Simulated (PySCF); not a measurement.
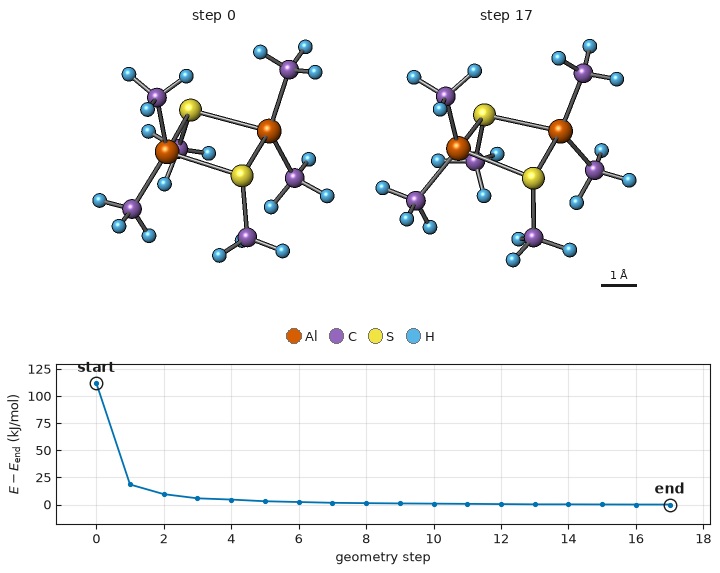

First and last geometry of a relaxation of C₆H₁₈Al₂S₂, with the history of the run. A ball-and-stick model, seen at a tilt.

The start comes from GFN2-xTB. Its atoms were then displaced at random by about 0.03 Å.

All numbers below come from PBE0-D3(BJ)/def2-SVP geometry optimisation, gas phase in PySCF. 

**Read the history and describe the run.**

It converged. The largest move after the best rigid fit is that of an H atom, 0.93 Å. By element the largest moves are H 0.93 Å, C 0.40 Å, S 0.22 Å, Al 0.16 Å. Near-neighbour distances that change, for instance: C–S 1.925 → 1.825 Å, Al–S 2.476 → 2.379 Å, Al–C 2.031 → 1.955 Å, C–H 1.031 → 1.104 Å. Among the angles between lasting bonds that change: C–Al–C 139.4° → 125.5°, C–Al–C 138.5° → 125.7°, C–Al–S 96.5° → 106.7°. Among other motions, torsion angles change about C–S by about 35°. After 17 geometry steps the energy has fallen by 112.0 kJ/mol.

The PBE0-D3(BJ)/def2-SVP geometry optimisation behind this (28 atoms in its input) needed 5.1 min of wall time on 2 threads of Intel Xeon 6975P-C, with a peak memory of 1.6 GiB. The host was shared, so the time is rough.
